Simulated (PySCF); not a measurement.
**C2H2O4, SMILES `OC(=O)C(O)=O`: what the electrons do**

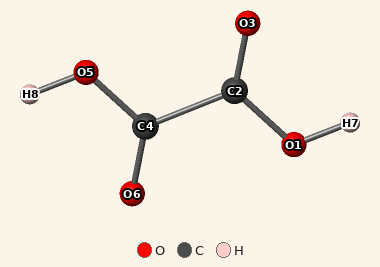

The molecule, with its atoms numbered as below. No frequency check shows the geometry to be a minimum.

Geometry (Å), atoms numbered from 1:

```
O1      -1.4745    0.9474    0.0000
C2      -0.7543   -0.1629    0.0000
O3      -1.2037   -1.2730    0.0000
C4       0.7543    0.1629    0.0000
O5       1.4745   -0.9474    0.0000
O6       1.2037    1.2730    0.0000
H7      -2.4263    0.7500    0.0000
H8       2.4263   -0.7500    0.0000
```

### 1. Excited states

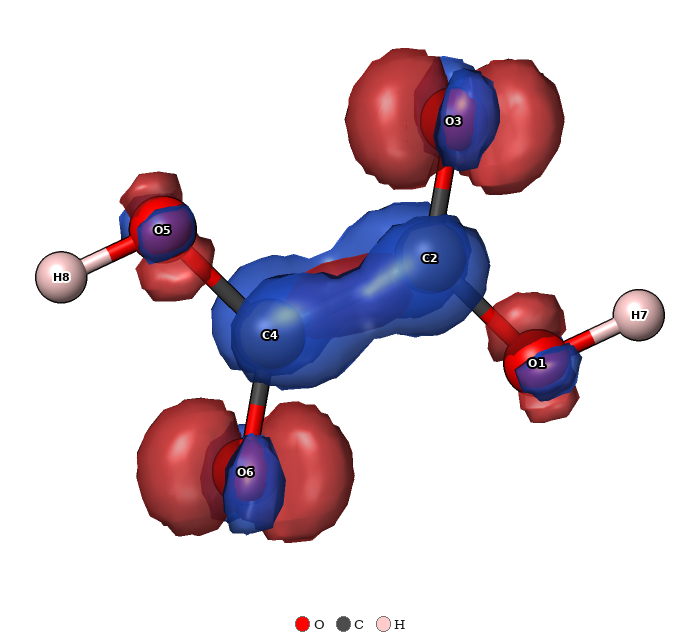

Unrelaxed difference density of S₁ less the ground state (full linear response singlet states), ±0.06 e/Å³; blue: gain, red: loss.

PySCF calculation, LC-wPBE/6-31+G*, gas phase; geometry: GFN2-xTB.

**How does the charge move on excitation?**

0.71 e is displaced in all, of which about 0.4 e passes between atoms: O3 and O6 (0.18 e each) lose electrons and C2 and C4 (0.16 e each) gain them. The state: 4.51 eV (275 nm), f = 0.000 (very weak), n → π*; the leading pair carries 95 %; hole on O3 and O6 (36 % each), C2 and C4 (8 % each) and O1 and O5 (6 % each), electron on C2 and C4 (24 % each), O3 and O6 (18 % each) and O1 and O5 (7 % each); their centroids lie 0.0 Å apart.

### 2. In an electric field

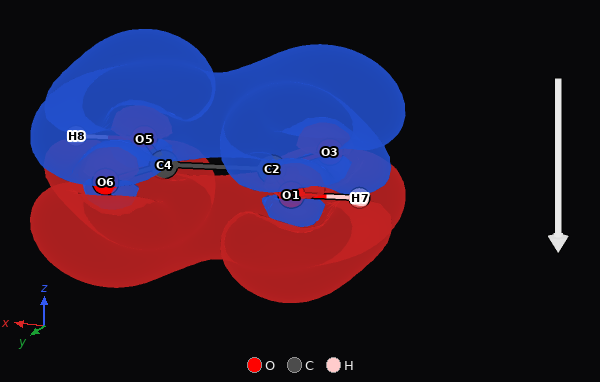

Change of the electron density in a uniform field of 0.51 V/Å along −z (arrow), surfaces at ±0.0015 e/Å³ (blue: gain, red: loss).

Method: M06-2X/def2-SVPD; geometry: GFN2-xTB; program: PySCF.

The field was applied in both directions; the picture shows the one opposite to the script's first.

**What dipole is induced, and what polarisability does it imply?**

The induced dipole is 0.65 D (along the field); α along this axis, from the fields in both directions, is 25 bohr³ (3.8 Å³).

### 3. Removing or adding an electron

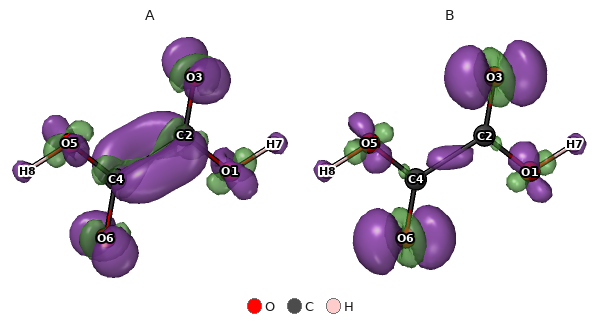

The two Fukui functions at ±0.06 e/Å³ (purple positive, green negative).

Method: PBE0/def2-SVP; geometry: GFN2-xTB; program: PySCF.

**Which panel is f⁻ (electron removed) and which f⁺ (electron added)?**

A is f⁺, B is f⁻. f⁻ (Hirshfeld-condensed) is largest on O3 and O6 (0.26 each); the vertical ionisation energy is 10.43 eV. f⁺ (Hirshfeld-condensed) is largest on O3 and O6 (0.18 each) and C2 and C4 (0.17 each); the vertical electron affinity is −0.74 eV (the stability of the anion's solution wasn't checked; negative, but this basis has no diffuse functions, so it doesn't show that the anion is unbound).

**What chemical potential and hardness follow from the two energies?**

μ = −(I + A)/2 = −4.85 eV and η = I − A = 11.17 eV.

### 4. The π system

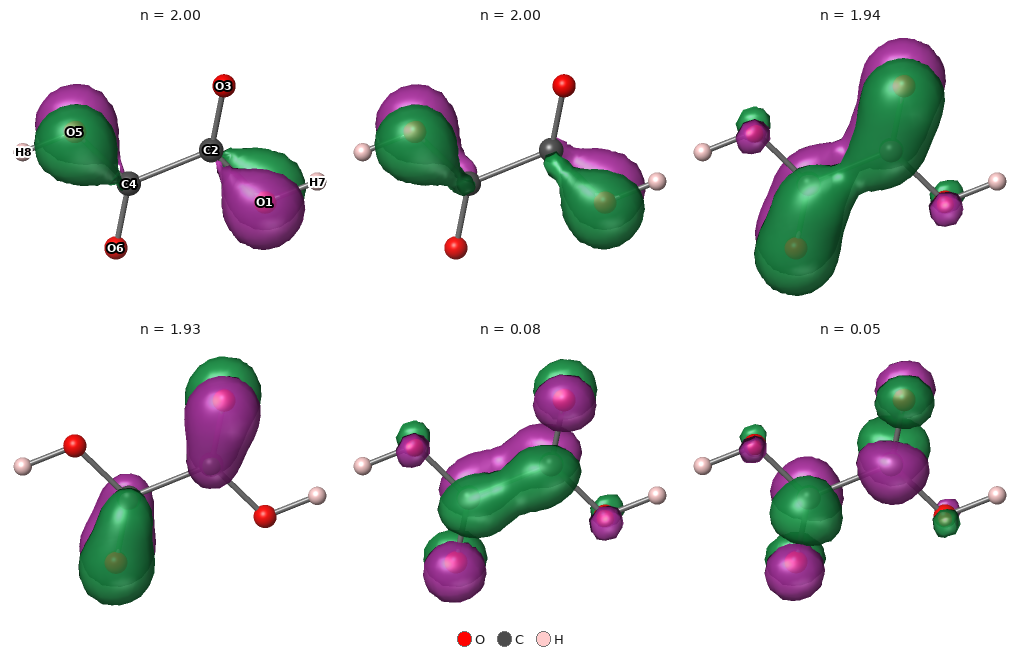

Natural orbitals of the π active space, CASSCF(8,6), singlet state, in order of falling occupation.

PySCF calculation, def2-SVPD basis, gas phase; geometry: GFN2-xTB.

**How multiconfigurational is the state?**

The leading determinant weighs 0.94; the effective number of unpaired electrons, Σ n²(2−n)², is 0.06; the most occupied of the weakly occupied orbitals holds 0.08 e, as in an ordinary closed-shell π system. The active space lowers the energy by 1.63 eV against Hartree–Fock.

**Where does the lowest triplet lie relative to the singlet, at this geometry and within this active space?**

6.16 eV above it by strongly contracted NEVPT2 (+6.00 eV by CASSCF); a small basis tends to put such gaps a few tenths of an eV too high. This is a vertical energy for π states alone; a state that uses lone pairs or σ orbitals may lie lower.

The PySCF runs shown took 5 min, 32 s, 68 s and 32 s on 1 thread of Intel(R) Xeon(R) 6975P-C (Granite Rapids), with other jobs on the host.
